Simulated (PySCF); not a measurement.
# Run report: I, atomic calculation

System: I, configuration 1s2 2s2 2p6 3s2 3p6 3d10 4s2 4p6 4d10 5s2 5p5, multiplicity 2.
Method: unrestricted r2SCANh, x2c-QZVPPall, spin-free X2C-1e, Gaussian nucleus (PySCF).

**The input**
```python
from pyscf import gto, scf, dft, mp, cc
import basis_set_exchange as bse
mol = gto.M(atom="I 0 0 0", charge=0, spin=1, symmetry="D2h",
            basis=gto.basis.parse(bse.get_basis("x2c-QZVPPall", elements=["I"], fmt="nwchem")),
            nucmod="G")
mf = dft.UKS(mol, xc="HYB_MGGA_XC_R2SCANH").sfx2c1e()
mf.irrep_nelec = {'Ag': (9, 9), 'B1g': (2, 2), 'B2g': (2, 2), 'B3g': (2, 2), 'B1u': (4, 4), 'B2u': (4, 4), 'B3u': (4, 3)}
mf.kernel()
```

The script is an equivalent of what the driver set up; the driver started from orbitals of its own, so the log can be shorter than this script's would be, and it computed the properties (radii, ⟨L²⟩, response) afterwards. It held the occupations shell by shell, which the script's counts by irreducible representation don't always enforce.

Hardware: 1 CPU thread, shared host.

**Output (extracts)**
```
damping factor = 0
level_shift factor = 0
DIIS = <class 'pyscf.scf.diis.CDIIS'>
diis_start_cycle = 1
diis_space = 10
diis_damp = 0
SCF conv_tol = 1e-09
SCF conv_tol_grad = None
number electrons alpha = 27  beta = 26
XC functionals = HYB_MGGA_XC_R2SCANH
    M. Bursch, H. Neugebauer, S. Ehlert, and S. Grimme.,  J. Chem. Phys. 156, 134105 (2022)
cycle= 1 E= -7115.66599408421  delta_E= -0.0153  |g|= 0.0351  |ddm|= 0.237
cycle= 2 E= -7115.66622985275  delta_E= -0.000236  |g|= 0.0144  |ddm|= 0.0422
cycle= 3 E= -7115.66627617569  delta_E= -4.63e-05  |g|= 0.00963  |ddm|= 0.0215
cycle= 4 E= -7115.66628709375  delta_E= -1.09e-05  |g|= 0.000742  |ddm|= 0.00514
cycle= 5 E= -7115.66628761076  delta_E= -5.17e-07  |g|= 0.000135  |ddm|= 0.00135
cycle= 6 E= -7115.66628762824  delta_E= -1.75e-08  |g|= 2.4e-05  |ddm|= 0.000318
cycle= 7 E= -7115.66628762865  delta_E= -4.18e-10  |g|= 3.85e-06  |ddm|= 5.43e-05
converged SCF energy = -7115.66628762865  <S^2> = 0.75584578  2S+1 = 2.0058373
```

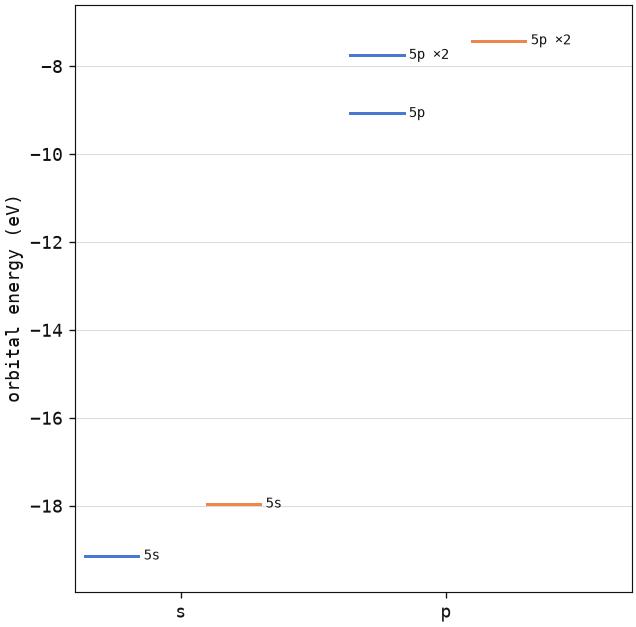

**Figure 1.** Orbital energies of the mean field, from the top down to −19.1 eV, by angular momentum, α spin at the left of each column and β at the right; ×n counts the orbitals under one label. The highest filled orbital is 5p β at −7.42 eV, the lowest empty one p β at −5.84 eV.

**Key numbers**

```tsv
quantity	value
outcome	converged
total energy	−7115.6663 hartree
⟨S²⟩	0.756
⟨L²⟩	2.03
SCF iterations	7
CPU time	4.7 s (integrals apart)
```
